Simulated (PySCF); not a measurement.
# Frequency calculation, with input and output: SiO

The run: frequency calculation of SiO. Method and program: RKS-based PBE0, Si def2-TZVPD, O def2-TZVPD; non-relativistic Hamiltonian; density fitting (PySCF 2.14.0).

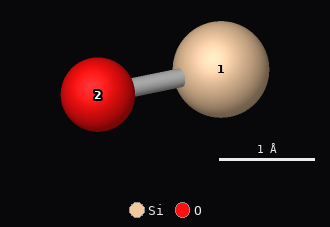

**Figure 1.** The input geometry (ball-and-stick view, seen at an oblique angle; atoms are numbered from 1 in the order of the input).

## The input
```python
from pyscf import gto, scf, dft
mol = gto.M(atom='''
Si     0.000000    -0.000000    -0.548853
O      0.000000     0.000000     0.960006''',
    basis={'Si': 'def2-TZVPD', 'O': 'def2-TZVPD'},
    charge=0, spin=0)
mf = dft.RKS(mol, xc='PBE0')
mf.grids.atom_grid = (75, 302)
aux = {'Si': 'def2-universal-JKFIT', 'O': 'def2-universal-JKFIT'}
mf = mf.density_fit(auxbasis=aux)
mf.conv_tol = 1e-09
mf.diis_space = 10
mf.max_cycle = 60
mf.verbose = 4
mf.kernel()
```

The script is an equivalent of the set-up of the self-consistent field. The run itself was carried out by a driver, which started from the orbitals of the step before it where there was one and computed the further properties.

Run on 2 threads of Intel Xeon (Granite Rapids), 192 GiB of memory available, shared host.

Launch command:
```bash
OMP_NUM_THREADS=2 python axn.py task.json out
```

## What the program printed
```
init E= -364.559454853429
  HOMO = -0.32454229180196  LUMO = -0.0746699487097395  gap/eV = 6.79937
cycle= 1 E= -364.559454853429  delta_E= 6.82e-13  |g|= 3.93e-07  |ddm|= 2.75e-07
  HOMO = -0.324542362662161  LUMO = -0.0746699667111619  gap/eV = 6.79937
Extra cycle  E= -364.559454853429  delta_E=    0  |g|= 1.04e-06  |ddm|= 7.03e-07
converged SCF energy = -364.559454853429
```

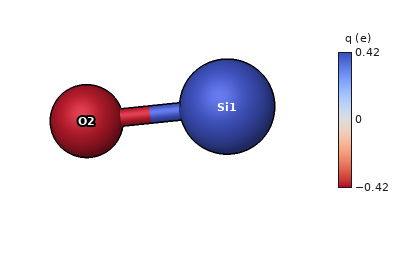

**Figure 2.** Mulliken charges, as the colour of each atom (ball-and-stick view, seen at a tilt; atoms are numbered from 1 in the order of the input). By element: Si +0.40 and O −0.40 e.

## Key numbers

```tsv
quantity	value
outcome	converged
total energy	−364.559455 hartree
HOMO	−8.83 eV
LUMO	−2.03 eV
zero-point energy	0.002904 hartree
dipole moment	3.13 D
wavenumbers, lowest and highest	1275 cm⁻¹
wall time	4.5 s (CPU time 8.7 s)
peak memory	0.64 GiB
```
